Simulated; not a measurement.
# Layer-resolved density of states of Pb(533)

The density of states of Pb(533), projected onto the atoms of each layer (PBE-D3(BJ), 18 × 6 k-points in the plane). Symbols along the top name the layers, the dashed line is the Fermi level. The brightest or darkest 1 % of values share one colour.

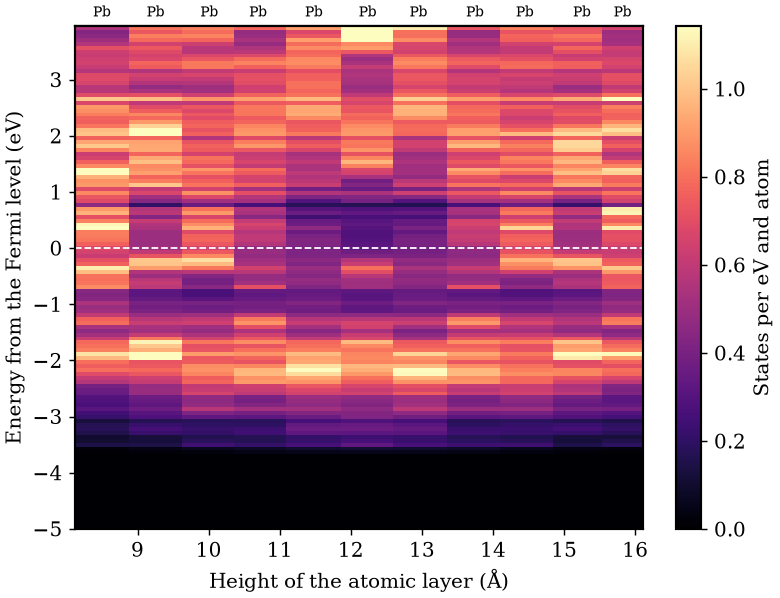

Within 1 eV of the Fermi level the lowest layer holds 0.79 states per eV and atom, the topmost 0.73 and the middle one 0.41. Near the lower face the layers keep the bulk's spacing, near the upper one they are relaxed. Spin–orbit coupling is left out.

Unless a measurement is named, the values are calculated.

Run time: 1.8 min on 4 threads of Intel Xeon 6975P-C (Granite Rapids), shared host (SCF and DOS, PBE-D3(BJ), Pb, 11 atoms, k-mesh 18×6×1, cutoff 420 eV).
